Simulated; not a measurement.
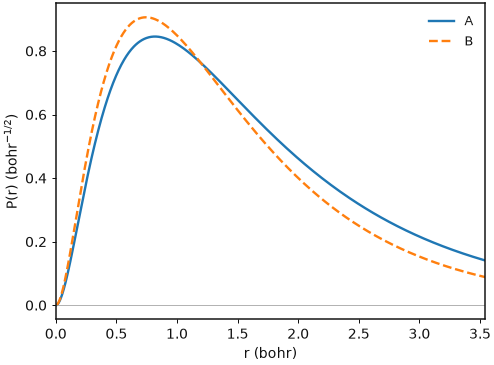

Two nuclei with the same 8 electrons, [He] 2s2 2p4 (open shells shared over both j by 2j + 1), were computed: O; Z = 8.5 with 8 electrons. The calculation used the in-house radial solver at this level: Dirac Kohn-Sham, PBEsol, spin-unpolarised, spherical densities, point nucleus.

The plot shows P(r) = r R(r) of the 2p1/2 orbital in both runs (large components where relativistic).

Question: Assign A and B.

Answer: A is O (⟨r⟩ = 1.26 bohr, eigenvalue −9.00 eV); B is Z = 8.5 with 8 electrons (⟨r⟩ = 1.10 bohr, eigenvalue −17.7 eV). The larger nuclear charge pulls the orbital in.

Two timed runs behind this needed 0.05 s of wall time each, on one thread (processor not recorded).
